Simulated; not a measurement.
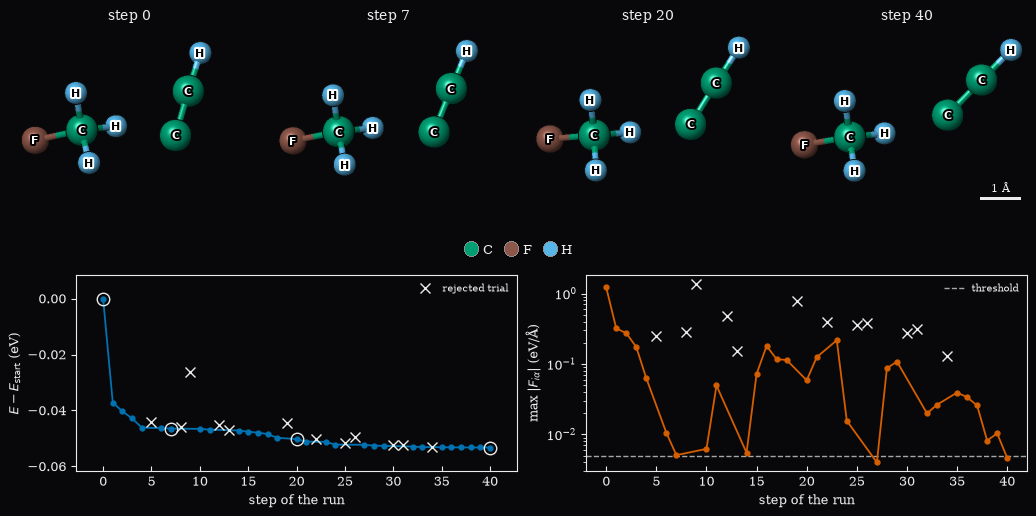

Frames of a relaxation of C₃H₄F (charge −1), marked on the history of the run. A ball-and-stick model, seen at a tilt.



Computed with RKS PBE0-D4/def2-TZVPD. Settings: force threshold 0.005 eV/Å; at most 200 steps.

Question: Describe the path.

Answer: An H atom moves most after the best rigid fit: 1.07 Å. By element the largest moves are H 1.07 Å, C 0.69 Å, F 0.25 Å. Among the contacts that change: C–C 1.259 → 1.237 Å, C–F 1.432 → 1.412 Å, C–H 1.104 → 1.088 Å, C–H 1.085 → 1.070 Å. The energy falls by 0.053 eV in 28 accepted moves (40 points after the start). Largest force component: 1.2 eV/Å at the start, 0.0046 eV/Å at the end. The line search rejected the trial steps at points 5, 8, 9, 12, 13, 19, 22, 25 and more of the run, counted from 0. The forces were under the threshold at step 27 (counted from 0), but the run went on from there. From step 0 to 7: an H atom moves most (0.23 Å), energy −0.047 eV. From step 7 to 20: an H atom moves most (0.40 Å), energy −0.004 eV. From step 20 to 40: an H atom moves most (0.45 Å), energy −0.003 eV.

Limits of the set-up: the start holds two separate molecules, 2.6 Å apart at their closest, whose relative position is a soft coordinate.

Timing: the PBE0-D4/def2-TZVPD run behind this (8 atoms in its input) took 1.9 min of wall time on 2 threads of Arm Neoverse V2. Command: `dft run in.yaml --threads 2 --pin off --events-out ev --progress --plain --max-ram 4352MiB`. The host was shared, and the program was a development build.
